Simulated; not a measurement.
**BSiH₃ClO: geometry relaxation**

BSiH₃ClO, multiplicity 2, SMILES [SiH3]O[B]Cl, computed with B3LYP/def2-SVP, UKS.

The geometry comes from this level: PBE0-D4/def2-TZVP. Figures and captions count atoms from 1; the log counts them from 0 in places.

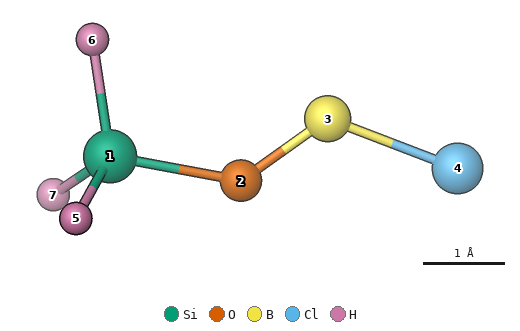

*The starting structure (ball-and-stick view, seen on its broad side; atoms are numbered from 1 in the order of the input).*

Bond lengths as drawn: B–Cl 1.75 Å, B–O 1.32 Å, H–Si 1.48 Å and O–Si 1.67 Å.

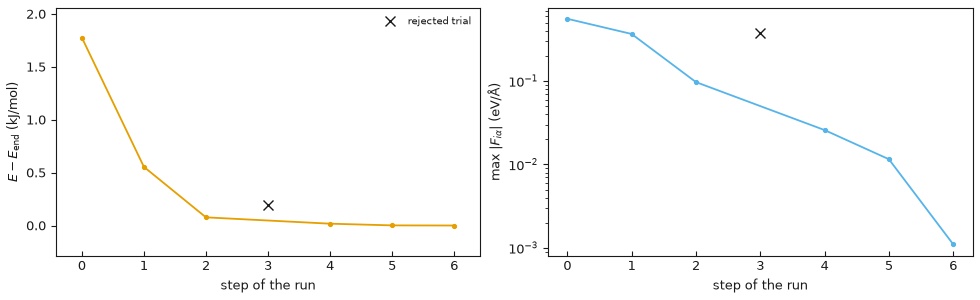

*Progress of the relaxation, step by step (the first geometry is step 0 here and step 1 in the log).*

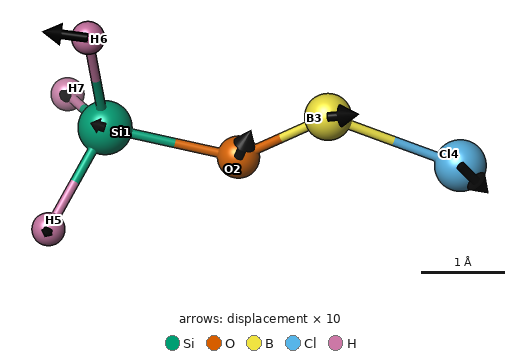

*The starting structure with the displacements as black arrows, magnified 10 times (ball-and-stick view, seen at a tilt). The two geometries are laid on each other by the best rigid fit.*

H6 moves most after the best rigid fit: 0.057 Å. By element the largest moves are H 0.057 Å, Cl 0.055 Å, O 0.045 Å, B 0.041 Å, Si 0.019 Å. Among the contacts that change: Si1–O2 1.667 → 1.693 Å, B3–Cl4 1.747 → 1.765 Å, Si1–H6 1.482 → 1.487 Å, Si1–H5 1.480 → 1.485 Å. Among the angles that change: Si1–O2–B3 133.9° → 137.0°. After 6 geometry steps the energy has fallen by 1.78 kJ/mol. The largest force component goes from 0.56 to 0.0011 eV/Å. The line search rejected the trial step at point 3 (counted from 0) and went back. (Atoms are counted from 1 in the order of the input.)

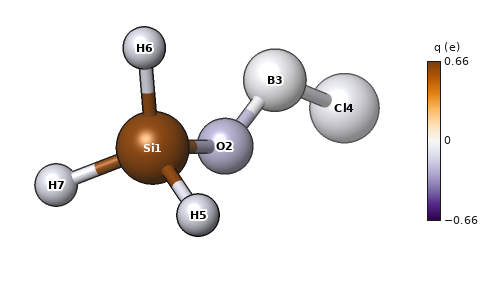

*Mulliken charges, as the colour of each atom (ball-and-stick view, seen at a tilt; atoms are numbered from 1 in the order of the input).*

By element: Si +0.63, O −0.26, B −0.02, Cl −0.07 and H −0.09 e.

The input that produced these results follows, with the program's output.

## The input
```yaml
crystal:
  periodic: [false, false, false]
  atoms:
    - {symbol: Si, position_ang: [-0.573000, 0.775400, 0.374800]}
    - {symbol: O, position_ang: [0.044900, -0.648400, -0.233600]}
    - {symbol: B, position_ang: [1.256200, -1.042100, -0.596600]}
    - {symbol: Cl, position_ang: [1.605000, -2.636800, -1.219100]}
    - {symbol: H, position_ang: [-1.201300, 0.456800, 1.676100]}
    - {symbol: H, position_ang: [0.515600, 1.766600, 0.541200]}
    - {symbol: H, position_ang: [-1.586300, 1.260400, -0.588400]}
basis:
  gaussian:
    orbitals: def2-SVP
magnetization:
  spin_polarized: true
  initial_magnetization: 1
hamiltonian:
  xc: {name: B3LYP}
relax: {}
```

Command:
```bash
dft run in.yaml --threads 1 --pin off --max-ram 3480MiB --events-out events.jsonl --progress --plain --runs-dir runs
```

## The program's output
```
The last accepted step is kept in runs//last_step.txt (removed where the run ends without a failure and the disk answers)
Functional definition: B3LYP
  name "B3LYP"
  parameter a0 = 0.2
  parameter ax = 0.72
  parameter ac = 0.81
  exchange = (1 - a0 - ax)*slater_x + ax*b88_x + a0*exact_x
  correlation = (1 - ac)*vwn_rpa_c + ac*lyp_c
814 factors; integrals over basis functions are off by at most 3.5e-4 eV
mean field evaluation 1: about -23162.4186 eV, gradient 3.3e1 eV
mean field evaluation 2: about -23151.1145 eV, gradient 6.3e1 eV
mean field evaluation 4: about -23166.1604 eV, gradient 1.5e0 eV
mean field evaluation 8: about -23166.1997 eV, gradient 1.6e-1 eV
mean field evaluation 16: about -23166.1999 eV, gradient 4.6e-5 eV
mean field -23166.19987805 eV, -851.3421429040 hartree, gradient 4.6e-5 eV, S^2 0.751978; 0 other end points of the search recorded, 0 dependent functions left out
the calculation of the forces begins
reference -23166.20012377 eV, -851.3421519340 hartree; 24, 23 occupied and 55, 56 virtual orbitals, 814 factors
relax step   1: F+E_penalty+E_count = -23166.19987805 eV  Δ(F+E_penalty+E_count) = +0.000e0 eV  max|allowed force component| = 5.586e-1 eV/Å  Δτ_max = 0.0000 Å  (28 SCF iters, accepted)
these checks for a lower state are left out or cut short: starts, cluster_reference, orbital_swaps, neighbouring_geometries, increment
814 factors; integrals over basis functions are off by at most 3.5e-4 eV
mean field -23166.21254543 eV, -851.3426084218 hartree, gradient 2.7e-5 eV, S^2 0.751996; 0 other end points of the search recorded, 0 dependent functions left out
the calculation of the forces begins
reference -23166.21279163 eV, -851.3426174694 hartree; 24, 23 occupied and 55, 56 virtual orbitals, 814 factors
relax step   2: F+E_penalty+E_count = -23166.21254543 eV  Δ(F+E_penalty+E_count) = -1.267e-2 eV  max|allowed force component| = 3.672e-1 eV/Å  Δτ_max = 0.0217 Å  (33 SCF iters, accepted)
these checks for a lower state are left out or cut short: starts, cluster_reference, orbital_swaps, neighbouring_geometries, increment
814 factors; integrals over basis functions are off by at most 3.6e-4 eV
mean field -23166.21749102 eV, -851.3427901688 hartree, gradient 1.1e-5 eV, S^2 0.752017; 0 other end points of the search recorded, 0 dependent functions left out
the calculation of the forces begins
reference -23166.21773743 eV, -851.3427992241 hartree; 24, 23 occupied and 55, 56 virtual orbitals, 814 factors
relax step   3: F+E_penalty+E_count = -23166.21749102 eV  Δ(F+E_penalty+E_count) = -4.946e-3 eV  max|allowed force component| = 9.721e-2 eV/Å  Δτ_max = 0.0169 Å  (35 SCF iters, accepted)
these checks for a lower state are left out or cut short: starts, cluster_reference, orbital_swaps, neighbouring_geometries, increment
814 factors; integrals over basis functions are off by at most 3.5e-4 eV
mean field evaluation 32: about -23166.1768 eV, gradient 1.3e0 eV
mean field -23166.21627693 eV, -851.3427455519 hartree, gradient 2.5e-5 eV, S^2 0.751997; 0 other end points of the search recorded, 0 dependent functions left out
the calculation of the forces begins
reference -23166.21652339 eV, -851.3427546092 hartree; 24, 23 occupied and 55, 56 virtual orbitals, 814 factors
relax step   4: F+E_penalty+E_count = -23166.21627693 eV  Δ(F+E_penalty+E_count) = +1.214e-3 eV  max|allowed force component| = 3.753e-1 eV/Å  Δτ_max = 0.0320 Å  (33 SCF iters, rejected (line search))
these checks for a lower state are left out or cut short: starts, cluster_reference, orbital_swaps, neighbouring_geometries, increment
814 factors; integrals over basis functions are off by at most 3.5e-4 eV
mean field -23166.21811216 eV, -851.3428129954 hartree, gradient 1.1e-5 eV, S^2 0.752015; 0 other end points of the search recorded, 0 dependent functions left out
the calculation of the forces begins
reference -23166.21835857 eV, -851.3428220508 hartree; 24, 23 occupied and 55, 56 virtual orbitals, 814 factors
relax step   5: F+E_penalty+E_count = -23166.21811216 eV  Δ(F+E_penalty+E_count) = -6.211e-4 eV  max|allowed force component| = 2.585e-2 eV/Å  Δτ_max = 0.0156 Å  (34 SCF iters, accepted)
these checks for a lower state are left out or cut short: starts, cluster_reference, orbital_swaps, neighbouring_geometries, increment
814 factors; integrals over basis functions are off by at most 3.5e-4 eV
mean field -23166.21827884 eV, -851.3428191206 hartree, gradient 1.1e-5 eV, S^2 0.752015; 0 other end points of the search recorded, 0 dependent functions left out
the calculation of the forces begins
reference -23166.21852529 eV, -851.3428281775 hartree; 24, 23 occupied and 55, 56 virtual orbitals, 814 factors
relax step   6: F+E_penalty+E_count = -23166.21827884 eV  Δ(F+E_penalty+E_count) = -1.667e-4 eV  max|allowed force component| = 1.156e-2 eV/Å  Δτ_max = 0.0133 Å  (35 SCF iters, accepted)
these checks for a lower state are left out or cut short: starts, cluster_reference, orbital_swaps, neighbouring_geometries, increment
814 factors; integrals over basis functions are off by at most 3.5e-4 eV
mean field -23166.21829089 eV, -851.3428195633 hartree, gradient 1.8e-5 eV, S^2 0.752015; 0 other end points of the search recorded, 0 dependent functions left out
the calculation of the forces begins
reference -23166.21853733 eV, -851.3428286200 hartree; 24, 23 occupied and 55, 56 virtual orbitals, 814 factors
relax step   7: F+E_penalty+E_count = -23166.21829089 eV  Δ(F+E_penalty+E_count) = -1.205e-5 eV  max|allowed force component| = 1.103e-3 eV/Å  Δτ_max = 0.0027 Å  (27 SCF iters, accepted)
814 factors; integrals over basis functions are off by at most 3.5e-4 eV
mean field evaluation 64: about -23166.1788 eV, gradient 1.5e0 eV
mean field -23166.21829089 eV, -851.3428195633 hartree, gradient 1.8e-5 eV, S^2 0.752015; 1 other end points of the search recorded, 0 dependent functions left out
the calculation of the forces begins
reference -23166.21853733 eV, -851.3428286200 hartree; 24, 23 occupied and 55, 56 virtual orbitals, 814 factors
Total energy: -23166.21853733 eV, -851.3428286200 hartree
Atom 0 at    -0.578882     0.792745     0.381327 Å, force    -0.001103     0.000524    -0.000132 eV/Å
Atom 1 at     0.086720    -0.634194    -0.241376 Å, force     0.000708    -0.000514    -0.000226 eV/Å
Atom 2 at     1.287935    -1.066129    -0.606053 Å, force     0.000412    -0.000575     0.000036 eV/Å
Atom 3 at     1.589182    -2.687601    -1.233710 Å, force    -0.000523     0.000588     0.000167 eV/Å
Atom 4 at    -1.211334     0.452921     1.680677 Å, force     0.000178    -0.000085    -0.000255 eV/Å
Atom 5 at     0.488234     1.812483     0.561617 Å, force     0.000220     0.000195     0.000067 eV/Å
Atom 6 at    -1.600755     1.261674    -0.588082 Å, force     0.000108    -0.000132     0.000342 eV/Å
Dipole moment:    -0.265639     0.342137     0.168037 e Å
```

## Trajectory as extended XYZ (Å, eV, eV/Å), 7 frames, from step=1 to step=7
```
7
Properties=species:S:1:pos:R:3:forces:R:3 step=1 energy=-23166.19988
Si   -0.5730    0.7754    0.3748   -0.3129   0.5586   0.2555
O     0.0449   -0.6484   -0.2336    0.1284  -0.5195  -0.2062
B     1.2562   -1.0421   -0.5966    0.1689   0.1211   0.0116
Cl    1.6050   -2.6368   -1.2191    0.0915  -0.3178  -0.1280
H    -1.2013    0.4568    1.6761   -0.0575   0.0099   0.0947
H     0.5156    1.7666    0.5412    0.0633   0.0890   0.0205
H    -1.5863    1.2604   -0.5884   -0.0816   0.0586  -0.0480
7
Properties=species:S:1:pos:R:3:forces:R:3 step=2 energy=-23166.21254
Si   -0.5757    0.7783    0.3765   -0.2000   0.3672   0.1649
O     0.0525   -0.6533   -0.2371    0.1412  -0.2927  -0.1288
B     1.2653   -1.0539   -0.6023    0.0218   0.1125   0.0360
Cl    1.6140   -2.6549   -1.2270    0.0348  -0.1797  -0.0693
H    -1.2096    0.4663    1.6814   -0.0058  -0.0156   0.0165
H     0.5092    1.7794    0.5469    0.0208   0.0113   0.0007
H    -1.5947    1.2700   -0.5839   -0.0127  -0.0030  -0.0201
7
Properties=species:S:1:pos:R:3:forces:R:3 step=3 energy=-23166.21749
Si   -0.5800    0.7874    0.3803   -0.0315   0.0487   0.0230
O     0.0620   -0.6522   -0.2390    0.0972  -0.0383  -0.0322
B     1.2741   -1.0597   -0.6054   -0.0707   0.0444   0.0292
Cl    1.6133   -2.6709   -1.2326   -0.0033  -0.0320  -0.0105
H    -1.2133    0.4654    1.6848    0.0077  -0.0045  -0.0145
H     0.5048    1.7908    0.5518   -0.0107  -0.0071  -0.0010
H    -1.5997    1.2711   -0.5856    0.0113  -0.0113   0.0061
7
Properties=species:S:1:pos:R:3:forces:R:3 step=4 energy=-23166.21628 accepted=F
Si   -0.5794    0.7908    0.3810   -0.0102   0.0542   0.0209
O     0.0888   -0.6348   -0.2402   -0.3563   0.0618   0.0853
B     1.2800   -1.0680   -0.6071    0.3753  -0.0453  -0.0829
Cl    1.5963   -2.6859   -1.2344   -0.0297  -0.0340  -0.0067
H    -1.2134    0.4570    1.6821    0.0109  -0.0142  -0.0188
H     0.4905    1.8082    0.5601   -0.0047  -0.0013  -0.0001
H    -1.6017    1.2645   -0.5870    0.0148  -0.0212   0.0023
7
Properties=species:S:1:pos:R:3:forces:R:3 step=5 energy=-23166.21811
Si   -0.5798    0.7911    0.3814   -0.0013  -0.0088  -0.0034
O     0.0749   -0.6433   -0.2393   -0.0180   0.0164   0.0085
B     1.2799   -1.0620   -0.6061    0.0259  -0.0087  -0.0072
Cl    1.6016   -2.6794   -1.2334   -0.0065  -0.0014   0.0007
H    -1.2129    0.4590    1.6827    0.0028   0.0006  -0.0030
H     0.4975    1.8010    0.5563   -0.0057   0.0030   0.0023
H    -1.6000    1.2656   -0.5872    0.0029  -0.0010   0.0021
7
Properties=species:S:1:pos:R:3:forces:R:3 step=6 energy=-23166.21828
Si   -0.5791    0.7927    0.3816    0.0021  -0.0002  -0.0002
O     0.0850   -0.6356   -0.2399    0.0086  -0.0089  -0.0052
B     1.2864   -1.0657   -0.6066   -0.0034   0.0116   0.0050
Cl    1.5912   -2.6862   -1.2341   -0.0031  -0.0056  -0.0014
H    -1.2119    0.4541    1.6811   -0.0005   0.0016   0.0002
H     0.4898    1.8109    0.5609   -0.0031   0.0001   0.0005
H    -1.6003    1.2617   -0.5885   -0.0006   0.0014   0.0011
7
Properties=species:S:1:pos:R:3:forces:R:3 step=7 energy=-23166.21829
Si   -0.5789    0.7927    0.3813   -0.0011   0.0005  -0.0001
O     0.0867   -0.6342   -0.2414    0.0007  -0.0005  -0.0002
B     1.2879   -1.0661   -0.6061    0.0004  -0.0006   0.0000
Cl    1.5892   -2.6876   -1.2337   -0.0005   0.0006   0.0002
H    -1.2113    0.4529    1.6807    0.0002  -0.0001  -0.0003
H     0.4882    1.8125    0.5616    0.0002   0.0002   0.0001
H    -1.6008    1.2617   -0.5881    0.0001  -0.0001   0.0003
```

## Summary

| quantity | value |
| --- | --- |
| outcome | converged |
| total energy | −851.342829 hartree |
| basis functions | 79 |
| largest force | 0.001 eV/Å |
| ⟨S²⟩ | 0.752 |
| SCF solution under orbital rotations | stable |
| dipole moment | 2.23 D |
| hardware | 1 thread of Arm Neoverse V2, 24 GiB of memory available, shared host |
| wall time | 34 s |
| peak memory | 0.2 GiB |
